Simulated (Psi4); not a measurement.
# Single-point calculation, with input and output: SiSbNH6

- system: SiSbNH6, SMILES [NH2][SbH][SiH3]
- method: B3LYP/def2-TZVP, RKS, core potentials def2 (Psi4 1.11)

The geometry comes from this level: PBE0-D4/def2-TZVP.

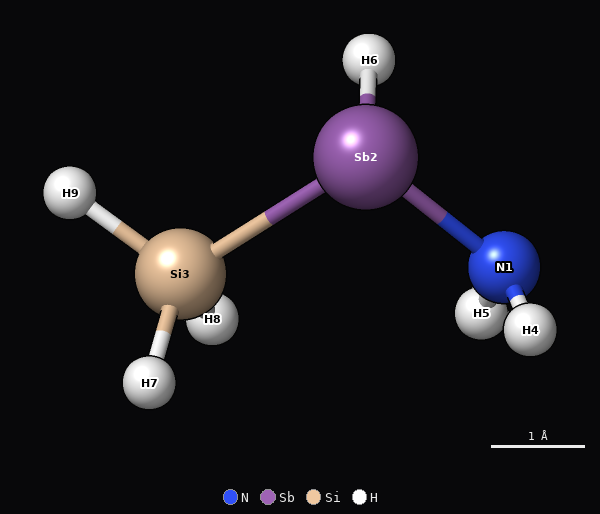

**Figure 1.** The structure as given in the input (ball-and-stick view, seen at a tilt; atoms are numbered from 1 in the order of the input). Sticks mark near contacts.

Input file (job.py)
```python
import psi4

psi4.set_memory('1600 MB')
psi4.set_num_threads(1)
psi4.set_output_file('h6nsbsi.out', False)

m = psi4.geometry("""
0 1
N     -0.047900     0.620300    -1.934300
Sb     1.099100     0.996000    -0.282300
Si     0.038700    -0.747700     1.308800
H      0.432500    -0.005800    -2.568300
H     -0.950100     0.214200    -1.720100
H      0.035500     2.193800     0.320100
H      0.619000    -2.091700     1.038700
H     -1.432400    -0.825300     1.086500
H      0.294000    -0.400200     2.733800
units angstrom
symmetry c1
""")

psi4.set_options(dict(basis='def2-TZVP', scf_type='df'))

result, w = psi4.energy('b3lyp', return_wfn=True)
print(f'total energy {result:.8f} hartree = {result * 27.211386:.5f} eV')
for k, v in sorted(psi4.core.scalar_variables().items()):
    print(f'{k:45s} {v:18.10f}')
```

Launch command:
```bash
python job.py
```

Output
```
Psi4 1.11 release

   => Loading Basis Set <=

    Name: DEF2-TZVP
    Role: ORBITAL
    Keyword: BASIS

    !!!  WARNING: ECP capability is in beta. Please check occupations closely.  !!!

         ---------------------------------------------------------
                                   SCF
                              RKS Reference
                        1 Threads,   1525 MiB Core
         ---------------------------------------------------------

  ==> Geometry <==

    Molecular point group: c1
    Full point group: C1

    Geometry (in Angstrom), charge = 0, multiplicity = 1:

       Center              X                  Y                   Z               Mass
    ------------   -----------------  -----------------  -----------------  -----------------
         N           -0.830990069989    -0.014668989351    -1.793985586058    14.003074004430
         SB           0.316009930011     0.361031010649    -0.141985586058   120.903812000000
         SI          -0.744390069989    -1.382668989351     1.449114413942    27.976926534650
         H           -0.350590069989    -0.640768989351    -2.427985586058     1.007825032230
         H           -1.733190069989    -0.420768989351    -1.579785586058     1.007825032230
         H           -0.747590069989     1.558831010649     0.460414413942     1.007825032230
         H           -0.164090069989    -2.726668989351     1.179014413942     1.007825032230
         H           -2.215490069989    -1.460268989351     1.226814413942     1.007825032230
         H           -0.489090069989    -1.035168989351     2.874114413942     1.007825032230

  Running in c1 symmetry.

  Rotational constants: A =      0.24643  B =      0.08699  C =      0.06784 [cm^-1]
  Rotational constants: A =   7387.72553  B =   2607.77509  C =   2033.69775 [MHz]
  Nuclear repulsion =  184.677133463012240

  Charge       = 0
  Multiplicity = 1
  Electrons    = 50
  Nalpha       = 25
  Nbeta        = 25

  ==> Algorithm <==

  SCF Algorithm Type is DF.
  DIIS enabled.
  MOM disabled.
  Fractional occupation disabled.
  Guess Type is SAD.
  Energy threshold   = 1.00e-06
  Density threshold  = 1.00e-06
  Integral threshold = 1.00e-12

  ==> Primary Basis <==

  Basis Set: DEF2-TZVP
    Blend: DEF2-TZVP
    Number of shells: 64
    Number of basis functions: 154
    Number of Cartesian functions: 173
    Spherical Harmonics?: true
    Max angular momentum: 3

  Core potential: DEF2-TZVP
    Number of shells: 4
    Number of ECP primitives: 18
    Number of ECP core electrons: 28
    Max angular momentum: 3

  ==> DFT Potential <==

   => LibXC <=

    Version 7.1.2

   => Composite Functional: B3LYP <=

    B3LYP Hyb-GGA Exchange-Correlation Functional

    Deriv               =              1
    GGA                 =           TRUE
    Meta                =          FALSE

    Exchange Hybrid     =           TRUE
    MP2 Hybrid          =          FALSE

   => Exchange Functionals <=

    0.0800   Slater exchange
    0.7200         Becke 88

   => Exact (HF) Exchange <=

    0.2000               HF

   => Correlation Functionals <=

    0.1900   Vosko, Wilk & Nusair (VWN5_RPA)
    0.8100   Lee, Yang & Parr

   => LibXC Density Thresholds  <==

    XC_HYB_GGA_XC_B3LYP:  1.00E-15

   => Molecular Quadrature <=

    Radial Scheme          =       TREUTLER
    Pruning Scheme         =           NONE
    Nuclear Scheme         =       TREUTLER

    Blocking Scheme        =         OCTREE
    BS radius alpha        =              1
    Pruning alpha          =              1
    Radial Points          =             75
    Spherical Points       =            302
    Total Points           =         194909
    Total Blocks           =           1521
    Max Points             =            256
    Max Functions          =            151
    Weights Tolerance      =       1.00E-15

   => Loading Basis Set <=

    Name: (DEF2-TZVP AUX)
    Role: JKFIT
    Keyword: DF_BASIS_SCF

  ==> Integral Setup <==

  DFHelper Memory: AOs need 0.099 GiB; user supplied 0.480 GiB.
  SCF_SUBTYPE=INCORE selected. In-core MEM_DF algorithm will be used.
  Using in-core AOs.

  ==> MemDFJK: Density-Fitted J/K Matrices <==

    J tasked:                   Yes
    K tasked:                   Yes
    wK tasked:                   No
    Memory [MiB]:               491
    Algorithm:                 Core
    Schwarz Cutoff:           1E-12
    Mask sparsity (%):       3.5503
    Fitting Condition:        1E-10

   => Auxiliary Basis Set <=

  Basis Set: (DEF2-TZVP AUX)
    Blend: DEF2-UNIVERSAL-JKFIT
    Number of shells: 145
    Number of basis functions: 531
    Number of Cartesian functions: 677
    Spherical Harmonics?: true
    Max angular momentum: 5

  Cached 100.0% of DFT collocation blocks in 0.637 [GiB].

  Minimum eigenvalue in the overlap matrix is 2.0071838563E-03.
  Reciprocal condition number of the overlap matrix is 3.2006502480E-04.
    Using symmetric orthogonalization.

  ==> Pre-Iterations <==

  SCF Guess: Superposition of Atomic Densities via on-the-fly atomic UHF (no occupation information).

   -------------------------
    Irrep   Nso     Nmo
   -------------------------
     A        154     154
   -------------------------
    Total     154     154
   -------------------------

  ==> Iterations <==

                           Total Energy        Delta E     RMS |[F,P]|

   @DF-RKS iter SAD:  -586.38719527887918   -5.86387e+02   0.00000e+00
   @DF-RKS iter   1:  -587.66388877660336   -1.27669e+00   7.41821e-03 ADIIS/DIIS
   @DF-RKS iter   2:  -586.35691025371739    1.30698e+00   1.18088e-02 ADIIS/DIIS
   @DF-RKS iter   3:  -588.14865902068084   -1.79175e+00   2.81812e-03 ADIIS/DIIS
   @DF-RKS iter   4:  -588.23321806290949   -8.45590e-02   9.17054e-04 ADIIS/DIIS
   @DF-RKS iter   5:  -588.24060519247109   -7.38713e-03   1.78398e-04 ADIIS/DIIS
   @DF-RKS iter   6:  -588.24102103606504   -4.15844e-04   6.45267e-05 DIIS
   @DF-RKS iter   7:  -588.24106472041717   -4.36844e-05   1.68136e-05 DIIS
   @DF-RKS iter   8:  -588.24106731351401   -2.59310e-06   3.56398e-06 DIIS
   @DF-RKS iter   9:  -588.24106743122366   -1.17710e-07   7.32230e-07 DIIS
  Energy and wave function converged.

  ==> Post-Iterations <==

   Electrons on quadrature grid:
      Ntotal   =   50.0000419469 ; deviation = 4.195e-05

    Orbital Energies [Eh]
    ---------------------

    Doubly Occupied:

       1A    -66.109210     2A    -14.303698     3A     -5.713914
       4A     -5.273039     5A     -3.942324     6A     -3.940677
       7A     -3.936989     8A     -3.631031     9A     -3.630376
      10A     -3.630326    11A     -1.300871    12A     -1.298887
      13A     -1.295943    14A     -1.294629    15A     -1.292794
      16A     -0.840606    17A     -0.580560    18A     -0.516943
      19A     -0.480856    20A     -0.371899    21A     -0.357929
      22A     -0.355146    23A     -0.325838    24A     -0.261871
      25A     -0.246144

    Virtual:

      26A     -0.041571    27A     -0.015252    28A      0.005620
      29A      0.030232    30A      0.036663    31A      0.048346
      32A      0.071917    33A      0.094913    34A      0.111466
      35A      0.121101    36A      0.142119    37A      0.158142
      38A      0.165590    39A      0.170569    40A      0.180780
      41A      0.190150    42A      0.220064    43A      0.274201
      44A      0.297952    45A      0.307787    46A      0.327260
      47A      0.332754    48A      0.344629    49A      0.349357
      50A      0.365309    51A      0.388344    52A      0.418520
      53A      0.436743    54A      0.456778    55A      0.492426
      56A      0.502146    57A      0.534328    58A      0.544435
      59A      0.547792    60A      0.560900    61A      0.611027
      62A      0.717979    63A      0.748686    64A      0.758833
      65A      0.767520    66A      0.788376    67A      0.798941
      68A      0.805977    69A      0.892607    70A      0.943342
      71A      0.969991    72A      0.980872    73A      0.989824
      74A      1.018700    75A      1.036088    76A      1.041741
      77A      1.048677    78A      1.057018    79A      1.113673
      80A      1.157546    81A      1.178026    82A      1.188207
      83A      1.198642    84A      1.216548    85A      1.220107
      86A      1.267768    87A      1.276049    88A      1.303408
      89A      1.323791    90A      1.341186    91A      1.352652
      92A      1.365328    93A      1.383540    94A      1.422206
      95A      1.530302    96A      1.685552    97A      1.709313
      98A      1.729669    99A      1.839684   100A      1.861769
     101A      1.866073   102A      1.900342   103A      1.926133
     104A      1.950999   105A      1.958655   106A      1.973477
     107A      2.000827   108A      2.018835   109A      2.107338
     110A      2.162140   111A      2.187748   112A      2.255646
     113A      2.292871   114A      2.302298   115A      2.319215
     116A      2.402497   117A      2.437502   118A      2.461818
     119A      2.503316   120A      2.507305   121A      2.543444
     122A      2.558355   123A      2.585679   124A      2.592694
     125A      2.647376   126A      2.681208   127A      2.781135
     128A      2.822680   129A      2.830546   130A      3.074650
     131A      3.187382   132A      3.712757   133A      3.992107
     134A      4.114293   135A      4.251863   136A      4.308797
     137A      4.348740   138A      4.647387   139A      4.725569
     140A      4.738732   141A      4.887652   142A      5.035119
     143A      5.336903   144A      5.646690   145A      6.145213
     146A      6.152288   147A      6.340846   148A     10.420930
     149A     31.562108   150A     39.191448   151A     39.223535
     152A     39.317519   153A     40.172219   154A    112.342380

    Final Occupation by Irrep:
              A
    DOCC [    25 ]
    NA   [    25 ]
    NB   [    25 ]

  @DF-RKS Final Energy:  -588.24106743122366

   => Energetics <=

    Nuclear Repulsion Energy =            184.6771334630122396
    One-Electron Energy =               -1267.5042062910943059
    Two-Electron Energy =                 534.6691067533415662
    DFT Exchange-Correlation Energy =     -40.0831013564831906
    Empirical Dispersion Energy =           0.0000000000000000
    VV10 Nonlocal Energy =                  0.0000000000000000
    Total Energy =                       -588.2410674312236551

Computation Completed

Properties will be evaluated at   0.000000,   0.000000,   0.000000 [a0]

Properties computed using the SCF density matrix

 Multipole Moments:

 ------------------------------------------------------------------------------------
     Multipole            Electronic (a.u.)      Nuclear  (a.u.)        Total (a.u.)
 ------------------------------------------------------------------------------------

 L = 1.  Multiply by 2.5417464519 to convert [e a0] to [Debye]
 Dipole X            :         27.8419033          -27.7226668            0.1192364
 Dipole Y            :         29.6320268          -30.0110231           -0.3789962
 Dipole Z            :        -11.7295834           11.7099160           -0.0196674
 Magnitude           :                                                    0.3977968

 ------------------------------------------------------------------------------------

	total time  =         12 seconds =       0.20 minutes
```

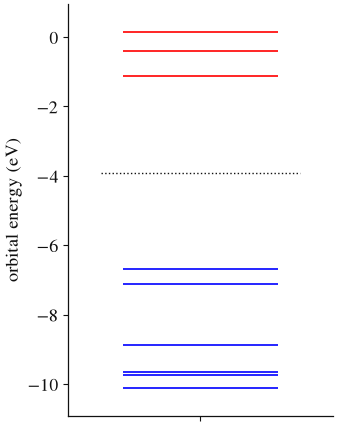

**Figure 2.** Orbital energies near the frontier; the dotted line parts filled from empty levels, and levels within 0.02 eV of each other stand side by side. Highest filled −6.70 eV, lowest empty −1.13 eV, 5.57 eV apart.

Key numbers

```json
{"quantity": "outcome", "value": "converged"}
{"quantity": "total energy", "value": "−588.241067 hartree"}
{"quantity": "basis functions", "value": "154"}
{"quantity": "HOMO", "value": "−6.70 eV"}
{"quantity": "LUMO", "value": "−1.13 eV"}
{"quantity": "dipole moment", "value": "1.01 D"}
{"quantity": "hardware", "value": "1 thread of AMD EPYC (Zen 3), 64 GiB of memory available, shared host"}
{"quantity": "wall time", "value": "14 s"}
{"quantity": "peak memory", "value": "0.96 GiB"}
```
